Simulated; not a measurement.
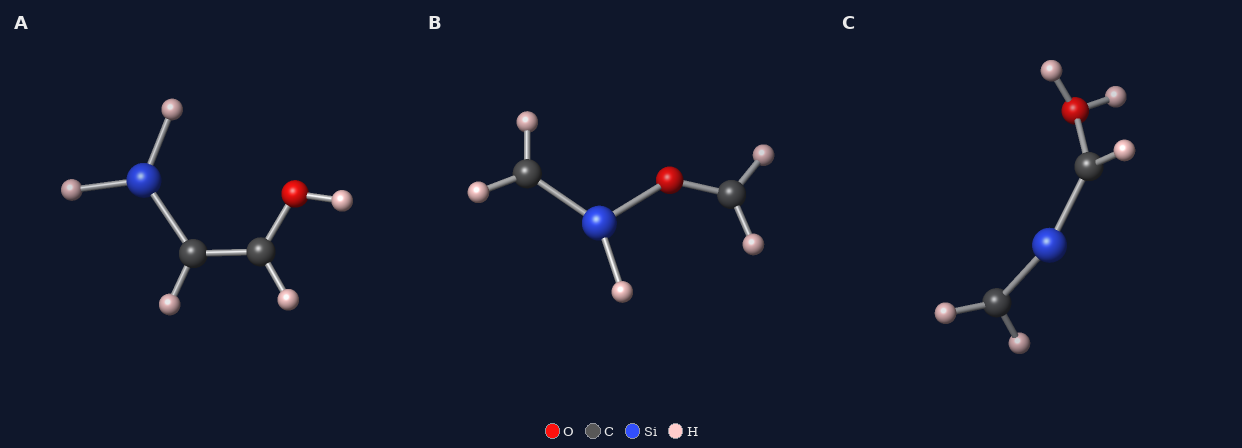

3 stationary structures of one formula. The species has charge +1 and is a spin singlet. Geometries: PBE0-D4/def2-TZVP. Electronic energies: RHF-CCSD(T) (frozen core)/def2-TZVPP, without zero-point energy. No frequency run is at hand to confirm each as a minimum. Each is one conformer, not always the lowest.

Rank them by energy, lowest first.

Answer. A is lowest; B lies 20.7 kcal/mol above it, C lies 75.7 kcal/mol above it.

Time and hardware: 3 timed runs behind this (CCSD(T)/def2-TZVPP) took 22 to 86 s of wall time each, on 2 threads of various AMD EPYC, Arm Neoverse and Intel Xeon processors. Shared hosts; development build.
